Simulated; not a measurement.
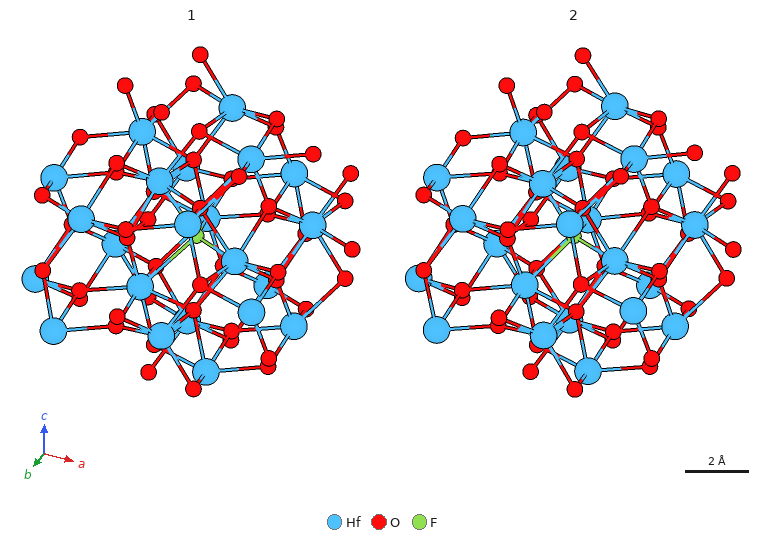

Two geometries of a defect cell of composition Hf$_{32}$O$_{63}$F (cell charge −1), drawn at one scale. One is the start of a relaxation, the other its converged end. Style: ball-and-stick. Shown: the atoms within 5.8 Å of the atom that moves most (axes of the cell of the calculation (origin shifted)), from a free direction.

These are results of DFT, PBEsol, PAW, plane waves, not measurements. Set-up: plane-wave cutoff 420 eV; k-point mesh 1 × 1 × 1; mesh shifted by (0.25, 0.25, 0.25); collinear spin; atoms relaxed in a fixed cell; force threshold 0.03 eV/Å; at most 80 steps.

> Which one is relaxed?

Structure 1 is the relaxed one. The largest move is that of the F atom, 0.15 Å roughly along [3 −1 0]. By element the largest moves are F 0.15 Å, Hf 0.11 Å, O 0.10 Å. The lattice vectors keep their values. Among the contacts that change: F–Hf 2.208 → 2.417 Å, F–Hf 2.129 → 2.295 Å, Hf–Hf 3.427 → 3.591 Å, Hf–Hf 3.458 → 3.605 Å. Bond angles that change, for instance: Hf–O–Hf 107.8° → 116.1°, Hf–O–Hf 102.9° → 110.6°, Hf–O–Hf 109.8° → 116.8°. After 5 geometry steps the energy has fallen by 1.557 eV per cell of the calculation. Largest force component: 2.2 eV/Å at the start, 0.02 eV/Å at the end. The program noted that the starting moments weren't kept. Cost: 20 s on 1 × NVIDIA GB300 Max-Q with 8 threads of Arm Neoverse-V2, peak memory 2.5 GiB.

Limits of the set-up: the cell is charged, on a uniform background, and energies carry no finite-size correction.
